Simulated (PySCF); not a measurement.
## NMR shielding calculation, with input and output: C4H5FO2

- system: C4H5FO2
- method: GIAO PBE0/6-31G NMR shielding, non-relativistic, gas phase (PySCF 2.14.0)

The run did not end well. The geometry comes from this level: GFN2-xTB.

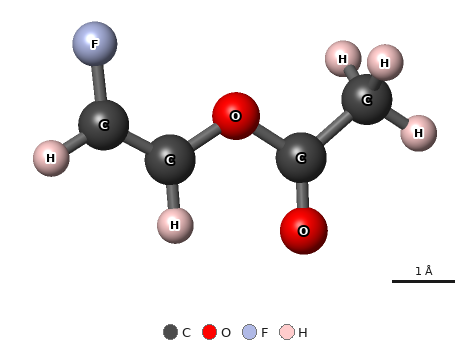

The input geometry (ball-and-stick view, seen at a tilt).

Input file
```
{"job": {"kind": "nmr", "xc": "PBE0", "basis": "6-31G", "pop": true, "scf": {"max_cycle": 5, "aux": "sto-3g"}}, "charge": 0, "multiplicity": 1}
C      2.184975    -0.074517    -0.322994
C      0.854802    -0.668418     0.032341
O      0.644698    -1.804574     0.352543
O     -0.114794     0.273541    -0.055375
C     -1.399059    -0.095139     0.238469
C     -2.416674     0.749188     0.185312
F     -2.284538     2.036153    -0.160842
H      2.405533     0.748546     0.352661
H      2.145175     0.322551    -1.334510
H      2.955770    -0.835049    -0.249858
H     -1.540900    -1.129528     0.522295
H     -3.433790     0.476561     0.413931
```

The first line tells a small driver script what to run in PySCF; the rest is the geometry in Å.

Run on 1 CPU thread, shared host.

Run as:
```bash
OMP_NUM_THREADS=1 python <driver script> task.json out
```

What the program printed
```
final grid: 105712 points
cycle   1  E = -409.3032469373  dE =  1.174e+00  |g| = 6.929e-01  |ddm| = 3.533e+00
cycle   2  E = -409.0960695275  dE =  2.072e-01  |g| = 1.261e+00  |ddm| = 2.002e+00
cycle   3  E = -409.4271075753  dE = -3.310e-01  |g| = 1.676e-01  |ddm| = 1.405e+00
cycle   4  E = -409.4321016191  dE = -4.994e-03  |g| = 8.769e-02  |ddm| = 2.372e-01
cycle   5  E = -409.4337021678  dE = -1.601e-03  |g| = 1.113e-02  |ddm| = 8.227e-02
SCF not converged, last energy = -409.4337021678
```

Outcome

- outcome: not converged
- total energy: −409.433702 hartree
- HOMO: −6.82 eV
- LUMO: 0.24 eV
- dipole moment: 0.06 D
- wall time: 1.6 s
- peak memory: 0.43 GiB

Some settings of this run were drawn to be unusual or wrong. The run did not converge. At least one of its steps failed, so the values that rest on that step are not results.

Hardware used: one thread of Arm Neoverse V2. The machine was shared with other jobs.
